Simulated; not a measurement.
```
Cs Ag Cl
1.0
     8.39399    0.00000    0.00000
     0.00000   11.71284    0.00000
     0.00000    0.00000    4.05942
Cs Ag Cl
2 6 8
Direct
  0.00000 0.50000 0.00000
  0.50000 0.00000 0.00000
  0.25000 0.25000 0.50000
  0.75000 0.75000 0.50000
  0.25000 0.75000 0.50000
  0.75000 0.25000 0.50000
  0.00000 0.00000 0.00000
  0.50000 0.50000 0.00000
  0.00000 0.76965 0.00000
  0.50000 0.26965 0.00000
  0.29201 0.50000 0.50000
  0.79201 0.00000 0.50000
  0.20799 0.00000 0.50000
  0.70799 0.50000 0.50000
  0.00000 0.23035 0.00000
  0.50000 0.73035 0.00000
```

Space group Cmmm; a cell that goes back to a database of computed crystals (as listed there, or changed since), not necessarily the ambient phase; started from the CaCd3O4-65 prototype, which need not be the ambient phase.

Computed with DFT, r2SCAN+rVV10, plane waves, PAW.

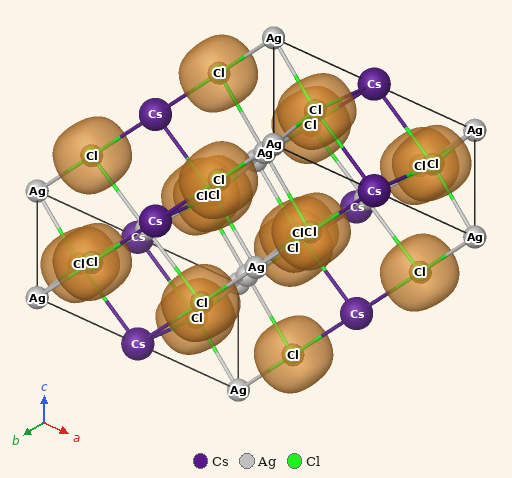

CsAg3Cl4. Isosurface of the electron localisation function at 0.65 (orange), seen at an oblique angle. Only the valence region is drawn (cores and ρ < 0.01 e/Å³ removed). Sticks mark near contacts.

In a PAW calculation such maps are meaningful between the atoms, not at the nuclei.

Question: Identify the bonds, lone pairs and shells in this picture.

Answer: The ELF exceeds this value in eight regions wrapped around Cl (the valence shell of each), counted in one cell of 16 atoms. Regions shared between cells count once. Along the contacts the grid gives the following. Ag–Cl (2.68 Å): the ELF peaks at about 0.90 in the valence shell of Cl, 0.7 Å from its nucleus, and drops to about 0.10 between the two atoms; no localised pair shows between them. Cs–Cl (3.16 Å): the ELF is about 0.10 at the midpoint (a closed-shell, largely ionic contact).

Time and hardware: the r2SCAN+rVV10 relaxation behind this (8 atoms in its input) took 88 s of wall time on 4 threads of Arm Neoverse V1, with a peak memory of 1.3 GiB. Launch command: `dft run input.yaml --threads 4 --pin off --max-ram 4608MiB --backend cpu --events-out ev --progress --plain --runs-dir out`. The host was shared with other jobs. The program was a development build.
